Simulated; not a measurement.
# Simulated STM of Pb(110) with every third atom of each close-packed row removed, part 2 of 3

Aim: Tersoff-Hamann images and vacuum spectra of Pb(110) with every third atom of each close-packed row removed.

Plane-wave DFT, PBE-D3(BJ), built-in PAW (the session's first sound run).

So far, work function, upper face (eV): step 2 (relaxation) 3.67.

## 3. Band densities for the images

This step: plane-wave DFT, PBE-D3(BJ), built-in PAW; Tersoff-Hamann images.

In the Tersoff-Hamann model the current follows the density of the states between the Fermi level and the bias, at the tip's place. That density is a faint tail, so the mesh is dense, empty bands are added and converged tightly, and narrow windows give the spectrum.

input.yaml reads:

```yaml
crystal:
  lattice:
    - [4.95, 0.0, 0.0]
    - [0.0, 10.5005357006, 0.0]
    - [0.0, 0.0, 24.0003571337]
  atoms:
    - { symbol: Pb, position: [0.0, 1.7e-09, 0.3541613965] }
    - { symbol: Pb, position: [0.0, 0.3333333317, 0.3541613965] }
    - { symbol: Pb, position: [0.0, 0.6666666667, 0.3541613965] }
    - { symbol: Pb, position: [0.5, 0.1666666667, 0.4270806983] }
    - { symbol: Pb, position: [0.5, 0.5000000017, 0.4270806983] }
    - { symbol: Pb, position: [0.5, 0.8333333317, 0.4270806983] }
    - { symbol: Pb, position: [0.0, 2.81106e-05, 0.4998146754] }
    - { symbol: Pb, position: [0.0, 0.3333052228, 0.4998146754] }
    - { symbol: Pb, position: [0.0, 0.6666666667, 0.499312233] }
    - { symbol: Pb, position: [0.5, 0.1666666667, 0.5737745916] }
    - { symbol: Pb, position: [0.5, 0.4972435947, 0.5713649409] }
    - { symbol: Pb, position: [0.5, 0.8360897386, 0.5713649409] }
    - { symbol: Pb, position: [0.0, 0.003203588, 0.6410150068] }
    - { symbol: Pb, position: [0.0, 0.3301297453, 0.6410150068] }
kpoints:
  mp_grid: { grid: [12, 6, 1] }
hamiltonian:
  xc: pbe
  dispersion: d3bj
scf:
  occupations: { method: fermi_dirac, width: 0.05 }
  convergence: { dr2_threshold: 1.0e-09 }
  n_extra_bands: 28
efield:
  axis: 3
  dipole_correction: true
  ramp_position: 0.97
  ramp_width: 0.06
output:
  band_densities:
    - { e_range: [-0.05, 0] }
    - { e_range: [-0.4, 0] }
    - { e_range: [-1.2, 0] }
    - { e_range: [0, 0.05] }
    - { e_range: [0, 0.4] }
    - { e_range: [0, 1.2] }
    - { e_range: [-2.0, -1.8] }
    - { e_range: [-1.8, -1.6] }
    - { e_range: [-1.6, -1.4] }
    - { e_range: [-1.4, -1.2] }
    - { e_range: [-1.2, -1.0] }
    - { e_range: [-1.0, -0.8] }
    - { e_range: [-0.8, -0.6] }
    - { e_range: [-0.6, -0.4] }
    - { e_range: [-0.4, -0.2] }
    - { e_range: [-0.2, 0.0] }
    - { e_range: [0.0, 0.2] }
    - { e_range: [0.2, 0.4] }
    - { e_range: [0.4, 0.6] }
    - { e_range: [0.6, 0.8] }
    - { e_range: [0.8, 1.0] }
    - { e_range: [1.0, 1.2] }
    - { e_range: [1.2, 1.4] }
    - { e_range: [1.4, 1.6] }
    - { e_range: [1.6, 1.8] }
    - { e_range: [1.8, 2.0] }
  band_residual_tolerance: 0.0001
  dos: { projected: true, e_range: [-5, 4] }
  write_potential: true
  write_density: true
  volumetric_format: npy
```

Launch:

```
$ dft run input.yaml --threads 4 --pin off --max-ram 12288MiB --backend cpu --events-out ev --progress --plain --runs-dir out
```

Numbers of over 12 decimals in the logs are rounded to 6 here.

Log:

```text
[...]
Crystal: 14 atoms, lattice volume = 1247.482 Å³
Basis set: ecut = 420 eV, 24423 PW (Γ)
Bands: 126, of which v1, the nominal top of the filled ones, is band 98 counted from 1 (97 counted from 0)
Symmetry: 4 space group operations
[...]
k-points: 28 of 72
[...]
SCF iter   1: F=—  HF=-166691.362706 eV  |F-HF|=—  |Δ(HF+E_count)|=         —  Δρ=9.95e-4  dr2=4.92e-2  ethr=1.77e-3  p=-0.012 e·Å  D=-1.78e-3 V/Å  ΔV_dip=0.04 eV  dr2_dipole=2.52e-3  V_vac-E_F(+/−)=3.62/3.58 eV  ⟨swp⟩=6.4  Hψ=13997  notcnv=0  defer=280
[...]
SCF iter   9: F=-166691.366507 eV  HF=-166691.366507 eV  |F-HF|=5.82e-10  |Δ(HF+E_count)|=   3.09e-9  Δρ=1.92e-7  dr2=7.80e-10  ethr=1.00e-12  p=-0.012 e·Å  D=-1.73e-3 V/Å  ΔV_dip=0.04 eV  dr2_dipole=2.12e-11  V_vac-E_F(+/−)=3.65/3.61 eV  ⟨swp⟩=16.2  Hψ=22929  notcnv=0
SCF 1 converged in 9 iterations: F = -166691.366507 eV  dr2 = 7.80e-10
[...]
SCF converged after 9 iterations
Free energy (F): -166691.366507 eV
[...]
Internal energy: -166691.284554 eV  (E = F + TS)
E sigma→0 (E₀):  -166691.325531 eV
Entropy (-TS):   -0.081953 eV (-5.854 meV/atom)
Fermi energy:    1.324977 eV
Dipole field:    D = -0.001725 V/Å  (p = -0.011889 e·Å, saw-weighted, corrected)
Work function:   Φ+ = 3.6515 eV   Φ− = 3.6101 eV
[...]
--- Band table (eV; the first three rows and the last of 28) ---
  k-point 0: bands = [... 94 lower, 0.4694, 0.5221, 1.1473, 1.4700, 1.6531, 1.8969, 1.9711, 2.1256, ... 24 higher]
  k-point 1: bands = [... 94 lower, 0.5844, 0.8639, 1.1249, 1.2168, 1.5405, 1.9116, 1.9379, 2.1497, ... 24 higher]
  k-point 2: bands = [... 94 lower, 0.6168, 0.8593, 0.8705, 1.2967, 1.5328, 1.9157, 2.1358, 2.1885, ... 24 higher]
  k-point 27: bands = [... 94 lower, 0.8466, 0.8648, 0.9681, 0.9876, 1.1931, 1.7043, 1.7501, 2.5326, ... 24 higher]
--- Band densities, each state counted as filled ---
  window                                       electrons  max residual (eV)  cut levels
  e_range: [-0.05, 0]                           1.027778             4.4e-6           0
  e_range: [-0.4, 0]                            3.750000             4.4e-6           0
  e_range: [-1.2, 0]                           10.694444             4.4e-6           0
  e_range: [0, 0.05]                            0.277778             3.8e-6           0
  e_range: [0, 0.4]                             3.000000             3.1e-5           0
  e_range: [0, 1.2]                             9.833333             3.3e-5           0
  e_range: [-2, -1.8]                           1.888889             1.0e-6           0
  e_range: [-1.8, -1.6]                         1.583333             1.3e-6           0
  e_range: [-1.6, -1.4]                         1.777778             1.1e-6           0
  e_range: [-1.4, -1.2]                         1.972222             1.7e-6           0
  e_range: [-1.2, -1]                           2.027778             1.3e-6           0
  e_range: [-1, -0.8]                           1.722222             1.1e-6           0
  e_range: [-0.8, -0.6]                         1.500000             8.9e-7           0
  e_range: [-0.6, -0.4]                         1.694444             2.4e-6           0
  e_range: [-0.4, -0.2]                         1.444444             2.1e-6           0
  e_range: [-0.2, 0]                            2.305556             4.4e-6           0
  e_range: [0, 0.2]                             1.250000             1.7e-5           0
  e_range: [0.2, 0.4]                           1.750000             3.1e-5           0
  e_range: [0.4, 0.6]                           1.250000             2.7e-5           0
  e_range: [0.6, 0.8]                           1.888889             3.3e-5           0
  e_range: [0.8, 1]                             1.694444             3.3e-5           0
  e_range: [1, 1.2]                             2.000000             3.1e-5           0
  e_range: [1.2, 1.4]                           2.333333             3.4e-5           0
  e_range: [1.4, 1.6]                           2.500000             2.9e-5           0
  e_range: [1.6, 1.8]                           2.388889             3.3e-5           0
  e_range: [1.8, 2]                             2.222222             3.4e-5           0
```

Wall time 4 min (4 threads of Arm Neoverse V1, shared host); peak memory 5.9 GiB.

Reading the cycles: dr2 is the Hartree energy of the density residual (eV), the measure of convergence; HF is the Harris–Foulkes estimate of the energy, which meets the free energy F at convergence.

This step gave:

```yaml
energy_at_zero_smearing: -166691.3255 eV
work_function_upper_face: 3.652 eV
work_function_lower_face: 3.610 eV
dipole_along_the_normal: -0.01189 e·Å
decay_constant_at_minus_0p05_v: 1.009 Å⁻¹
decay_constant_at_minus_0p4_v: 1.028 Å⁻¹
decay_constant_at_minus_1p2_v: 1.096 Å⁻¹
decay_constant_at_plus_0p05_v: 1.149 Å⁻¹
decay_constant_at_plus_0p4_v: 0.9728 Å⁻¹
decay_constant_at_plus_1p2_v: 0.9115 Å⁻¹
step_between_the_vacuum_levels: 0.04140 eV
```

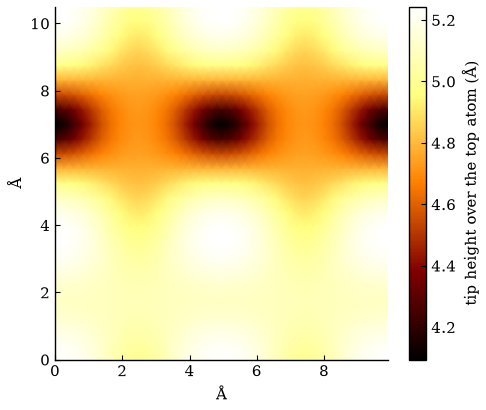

Tip height over the top atom over a1 and a2. Constant current at the density 5.150e-08 e/Å^3, sample bias +0.05 V. The cell is repeated, with its origin at the lower left corner.

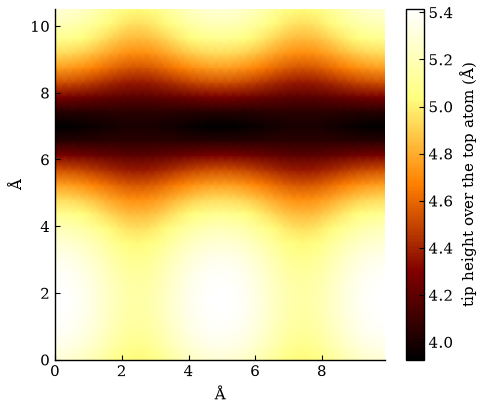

Tip height over the top atom over a1 and a2. Constant current at the density 3.551e-06 e/Å^3, sample bias +0.4 V. The cell is repeated, with its origin at the lower left corner.

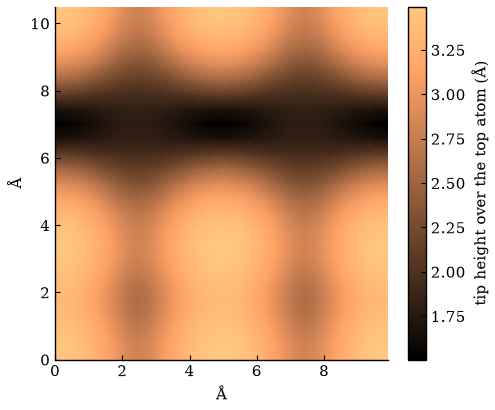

Tip height over the top atom over a1 and a2. Constant current at the density 6.394e-04 e/Å^3, sample bias +1.2 V. The cell is repeated, with its origin at the lower left corner.

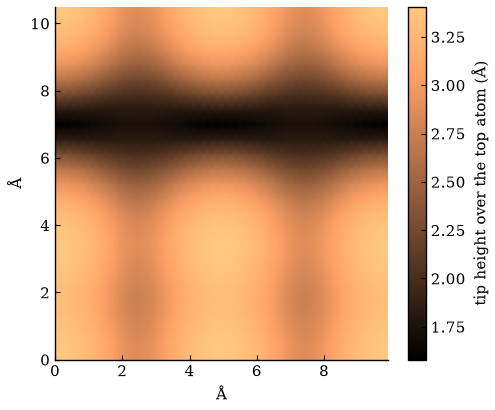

Tip height over the top atom over a1 and a2. Constant current at the density 2.664e-04 e/Å^3, sample bias -1.2 V. The cell is repeated, with its origin at the lower left corner.

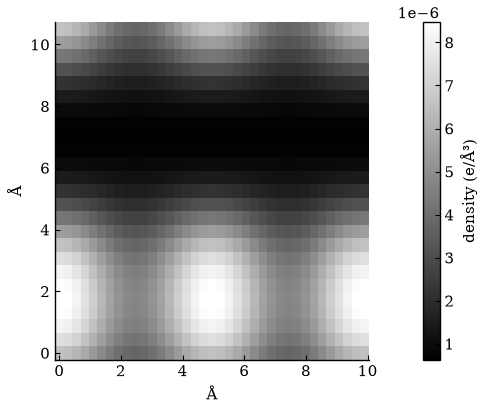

Density over a1 and a2. Constant height 5 Å over the top atom, sample bias +0.4 V. The cell is repeated, with its origin at the lower left corner.

The local density of states 4 A over the top atom by energy, zero at the Fermi level; values in e/(Å³ eV):

```tsv
energy (eV)	mean over the cell	over Pb (atom 13)
-1.90	6.9e-6	1.7e-5
-1.70	6.9e-6	1.5e-5
-1.50	6.7e-6	1.5e-5
-1.30	1.1e-5	2.2e-5
-1.10	1.3e-5	2.5e-5
-0.90	2.5e-5	5.4e-5
-0.70	2.4e-5	6.1e-5
-0.50	1.7e-5	4.0e-5
-0.30	2.1e-5	4.2e-5
-0.10	5.2e-5	1.0e-4
-0.03	1.1e-4	2.2e-4
0.03	1.0e-5	2.2e-5
0.10	4.5e-5	1.1e-4
0.30	8.3e-5	1.7e-4
0.50	6.0e-5	1.2e-4
0.70	8.2e-5	1.9e-4
0.90	1.2e-4	2.5e-4
1.10	1.4e-4	3.1e-4
1.30	2.1e-4	4.1e-4
1.50	1.8e-4	3.4e-4
1.70	1.9e-4	3.5e-4
1.90	4.9e-4	8.7e-4
```

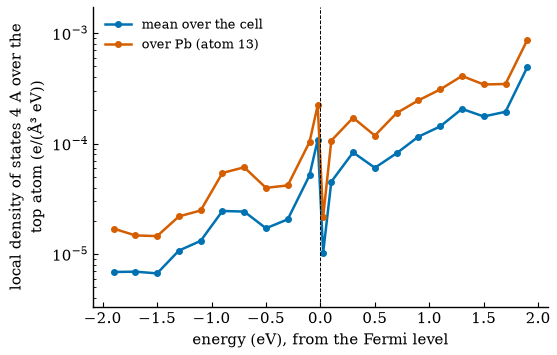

Local density of states 4 A over the top atom, plotted against energy.

States from -0.05 to 0 eV. Planar mean of the window's density against height over the top atom:

```tsv
height over the top atom (Å)	planar mean of the window's density (e/Å³)
1.50	6.0e-4
1.75	4.0e-4
2.00	2.6e-4
2.25	1.6e-4
2.50	1.0e-4
2.75	6.4e-5
3.00	3.9e-5
3.25	2.4e-5
3.50	1.5e-5
3.75	9.0e-6
4.00	5.4e-6
4.25	3.3e-6
4.50	2.0e-6
4.75	1.2e-6
5.00	7.0e-7
5.25	4.2e-7
5.50	2.5e-7
5.75	1.5e-7
6.00	8.8e-8
6.25	5.2e-8
6.50	3.1e-8
6.75	1.9e-8
7.00	1.2e-8
```

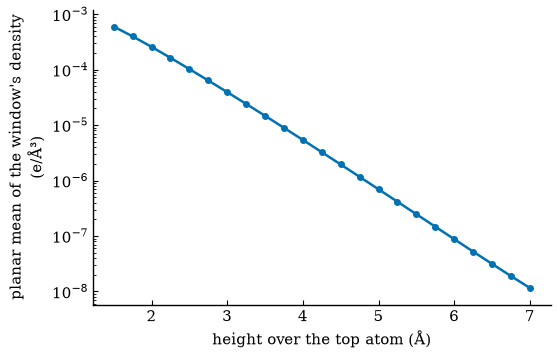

Planar mean of the window's density against height over the top atom.

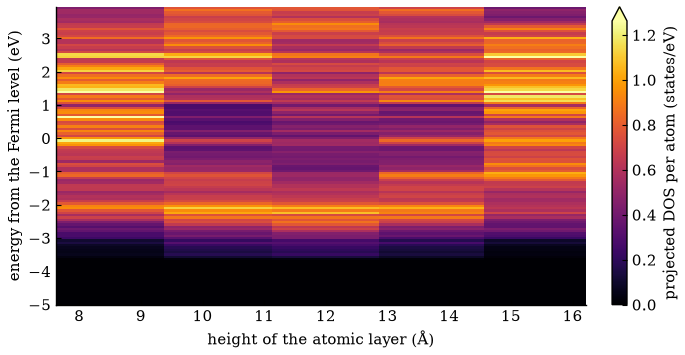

Projected DOS per atom over height of the atomic layer and energy from the Fermi level. Layers: Pb3 Pb3 Pb3 Pb3 Pb2 from below.

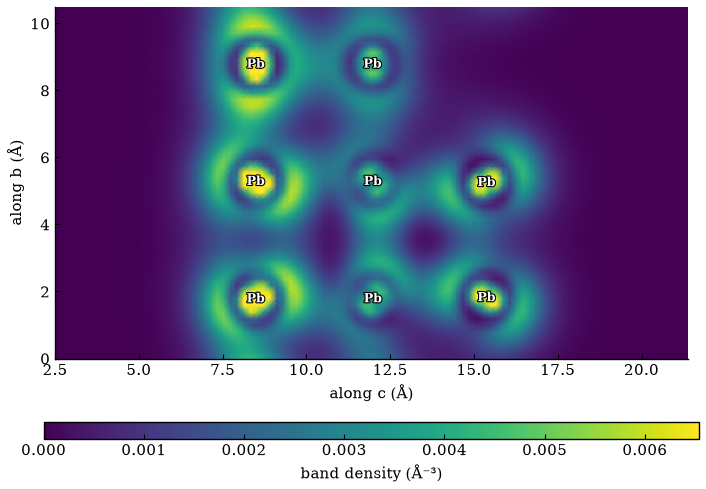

Band density in the cb plane at fractional x = 0.000, with atoms of Pb within 0.2 Å of it. The map starts off the cell's origin, so that atoms lie inside it. The far vacuum is left out of the map.

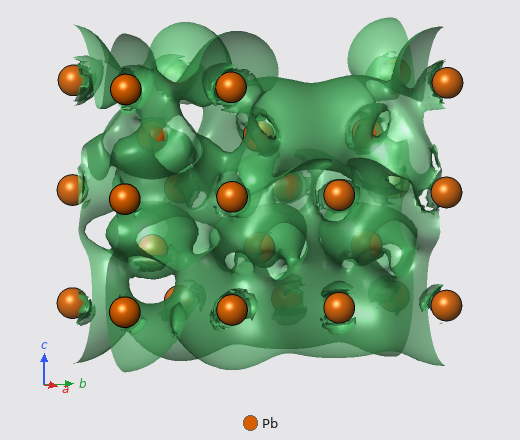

Surface of band density = 0.0017 Å⁻³, which holds about 70 % of the integral of its size.

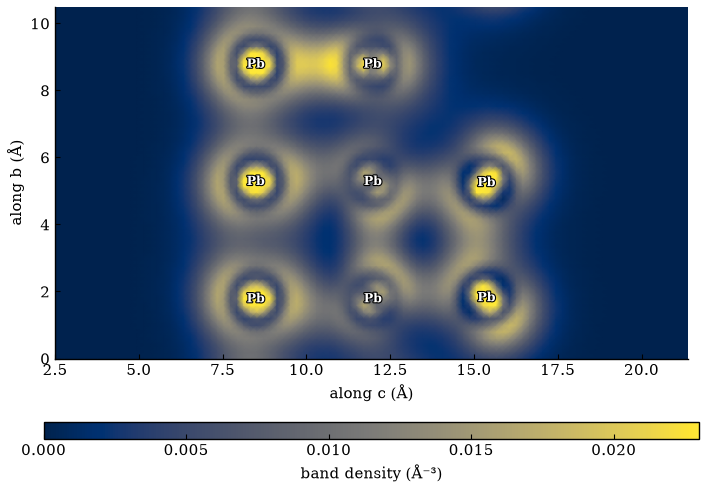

Band density in the cb plane at fractional x = 0.000, with atoms of Pb within 0.2 Å of it. The map starts off the cell's origin, so that atoms lie inside it. The far vacuum is left out of the map.

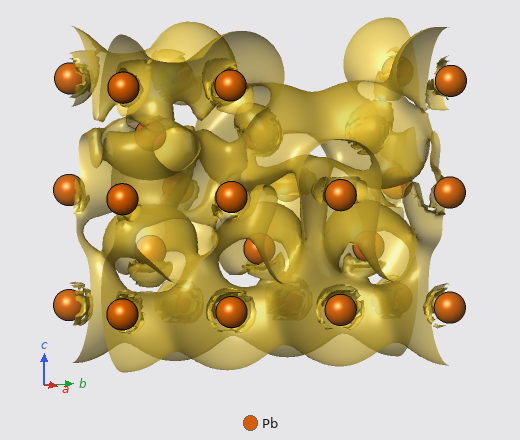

Surface of band density = 0.0063 Å⁻³, which holds about 70 % of the integral of its size.

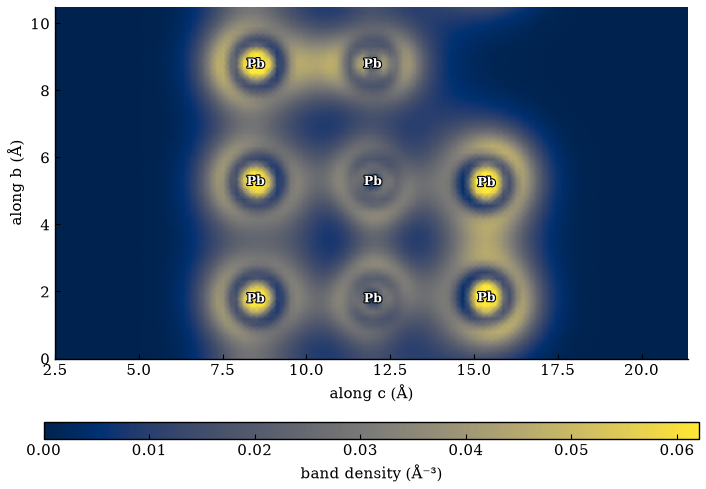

Band density in the cb plane at fractional x = 0.000, with atoms of Pb within 0.2 Å of it. The map starts off the cell's origin, so that atoms lie inside it. The far vacuum is left out of the map.

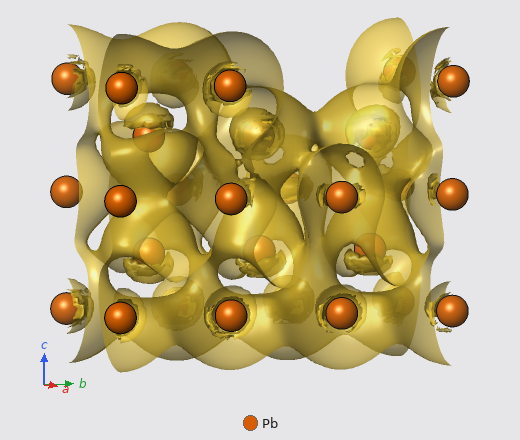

Surface of band density = 0.019 Å⁻³, which holds about 70 % of the integral of its size.

By hand: a state at energy E under a flat barrier decays with κ = 0.512 √(barrier in eV) Å⁻¹. For the window at +0.05 V the mean barrier is 3.65 − (+0.03) = 3.63 eV, so κ = 0.98 Å⁻¹ for states at the zone centre; the fit gives 1.15 Å⁻¹. It is larger, as for states with momentum along the surface, which decay faster.

Over the biases and setpoints the corrugation runs from 0.97 to 2.0 Å.

## 4. Another functional: hamiltonian.xc = "r2scan"

This step: plane-wave DFT, r2SCAN, built-in PAW; Tersoff-Hamann images, but for the change named below.

The geometry is kept and the functional is r2SCAN; other changes against the main runs: but for the change named below files, cutoff 420 → 500 and no dispersion term, which doesn't act on the electrons.

input.yaml, the sections that differ from step 3:

```yaml
hamiltonian:
  xc: r2scan
output:
  band_densities: [{ e_range: [-0.4, 0] }, { e_range: [0, 0.4] }]
  write_potential: true
  write_density: true
  volumetric_format: npy
# crystal, kpoints, scf, efield: as in step 3
```

Log:

```text
[...]
Crystal: 14 atoms, lattice volume = 1247.482 Å³
Basis set: ecut = 500 eV, 31587 PW (Γ), exchange–correlation on 160×320×720 points (64 copies of the dense FFT grid, shifted against one another)
Bands: 126, of which v1, the nominal top of the filled ones, is band 98 counted from 1 (97 counted from 0)
Symmetry: 4 space group operations
[...]
k-points: 28 of 72
[...]
SCF iter   1: F=—  HF=-166889.371115 eV  |F-HF|=—  |Δ(HF+E_count)|=         —  Δρ=4.08e-3  dr2=1.99e-1  dr2_τ=1.34e-2  ethr=1.77e-3  p=-0.012 e·Å  D=-1.78e-3 V/Å  ΔV_dip=0.04 eV  dr2_dipole=3.89e-3  V_vac-E_F(+/−)=3.71/3.67 eV  ⟨swp⟩=6.5  Hψ=14043  notcnv=0  defer=273
[...]
SCF iter  11: F=-166889.375243 eV  HF=-166889.375243 eV  |F-HF|=1.46e-10  |Δ(HF+E_count)|=  4.37e-10  Δρ=4.51e-8  dr2=4.64e-11  dr2_τ=1.13e-12  ethr=1.00e-12  p=-0.015 e·Å  D=-2.16e-3 V/Å  ΔV_dip=0.05 eV  dr2_dipole=1.09e-13  V_vac-E_F(+/−)=3.71/3.66 eV  ⟨swp⟩=3.9  Hψ=8667  notcnv=0
SCF 1 converged in 11 iterations: F = -166889.375243 eV  dr2 = 4.64e-11
[...]
SCF converged after 11 iterations
an eigenvalue changed by more than its tolerance at an iteration that met the thresholds in force, so the SCF went on 1 time: the last check found none over its tolerance
Free energy (F): -166889.375243 eV
[...]
Internal energy: -166889.298320 eV  (E = F + TS)
E sigma→0 (E₀):  -166889.336781 eV
Entropy (-TS):   -0.076922 eV (-5.494 meV/atom)
Fermi energy:    1.257182 eV
Dipole field:    D = -0.002160 V/Å  (p = -0.014891 e·Å, saw-weighted, corrected)
Work function:   Φ+ = 3.7131 eV   Φ− = 3.6613 eV
[...]
--- Band table (eV; the first three rows and the last of 28) ---
  k-point 0: bands = [... 94 lower, 0.3245, 0.4178, 1.0791, 1.3544, 1.5613, 1.9302, 1.9597, 2.1392, ... 24 higher]
  k-point 1: bands = [... 94 lower, 0.4724, 0.7320, 1.0527, 1.0970, 1.5251, 1.8612, 1.9496, 2.1549, ... 24 higher]
  k-point 2: bands = [... 94 lower, 0.5218, 0.7224, 0.7891, 1.2666, 1.4446, 1.9544, 2.1376, 2.1632, ... 24 higher]
  k-point 27: bands = [... 94 lower, 0.7130, 0.7673, 0.9169, 0.9287, 1.0716, 1.6915, 1.7492, 2.5397, ... 24 higher]
--- Band densities, each state counted as filled ---
  window                                       electrons  max residual (eV)  cut levels
  e_range: [-0.4, 0]                            3.583333             1.1e-6           0
  e_range: [0, 0.4]                             2.888889             7.8e-6           0
```

It took 7.7 min on 4 threads; peak memory 9.1 GiB.

Numbers from this step:

* energy at zero smearing: -166889.3368 eV
* work function, upper face: 3.713 eV
* work function, lower face: 3.661 eV
* dipole along the normal: -0.01489 e·Å
* decay constant at -0.4 V: 1.071 Å⁻¹
* decay constant at +0.4 V: 1.015 Å⁻¹
* step between the vacuum levels: 0.05184 eV

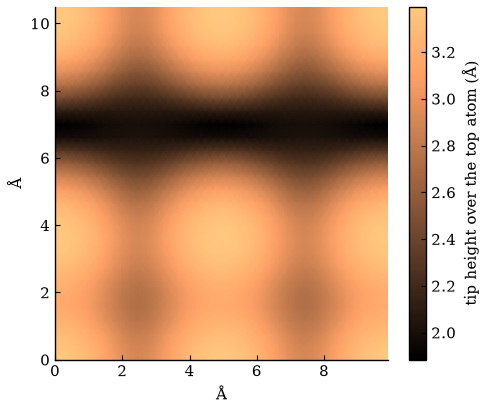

Tip height over the top atom over a1 and a2. Constant current at the density 8.922e-05 e/Å^3, sample bias -0.4 V. The cell is repeated, with its origin at the lower left corner.

The work function comes to 3.71 eV, +0.06 eV from the first level.

(Continued in part 3 of 3.)

[Logs are printed without paths, hosts, clocks, repeated set-up lines and the standing remarks that a program may print on its own settings, such as how far it seeks lower states.]

[Hosts, paths, dates, database ids (printed as entryN), source tags and the programs' standing remarks are cut or masked in the printed files.]
